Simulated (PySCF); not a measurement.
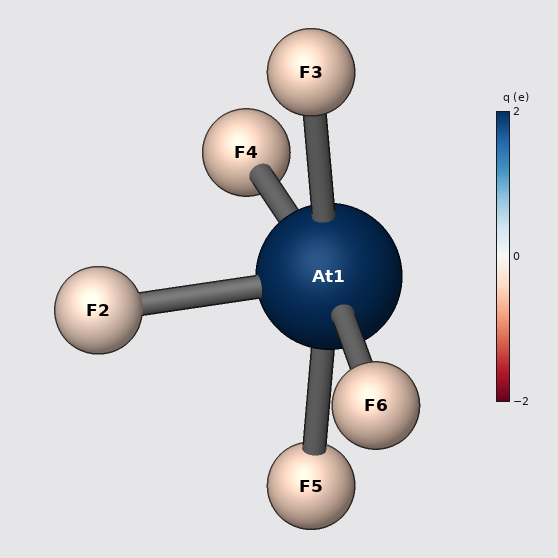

Atoms are coloured by their Mulliken charges. The geometry was computed by an optimisation with B3LYP/def2-SVP with core potentials. Properties computed with RKS-based B3LYP, At def2-SVP with ECP60, F def2-SVP; scalar-relativistic core potentials; density fitting (PySCF 2.14.0).

Give the Mulliken charges atom by atom.

```
atom  value (e)
 At1       1.99
  F2      −0.35
  F3      −0.41
  F4      −0.41
  F5      −0.41
  F6      −0.41
```

Mulliken values depend strongly on the basis set and can even reverse the polarity of a bond.

The PySCF run behind this (6 atoms in its input) took 75 s of wall time on 2 threads of Arm Neoverse N1. The host was shared with other jobs, which can slow a run.
